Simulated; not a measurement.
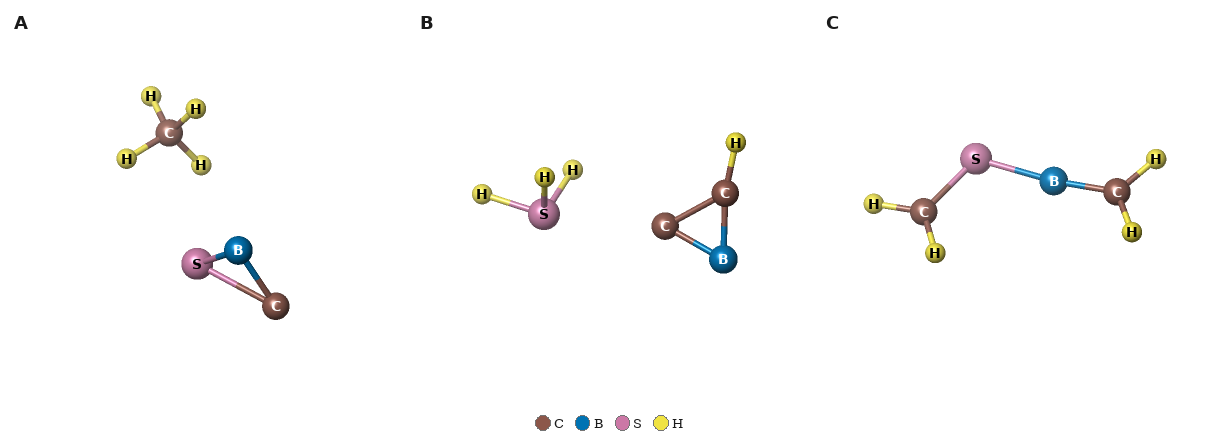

3 stationary structures of one formula. State: charge +1, singlet. Geometries: PBE0-D4/def2-TZVP. Electronic energies: B3LYP-D4/def2-TZVPP, without zero-point energy. No frequency run is at hand to confirm each as a minimum. Each is one conformer, not always the lowest.

**Rank them by energy, lowest first.**

C is lowest (Cs); B lies 4.072 eV above it, A lies 4.496 eV above it (C1).

Time and hardware: 3 timed runs behind this (B3LYP-D4/def2-TZVPP; inputs of 8 atoms) needed 2.5 to 2.7 s of wall time each, on 2 threads of Arm Neoverse V1. The hosts were shared, and the program was a development build.
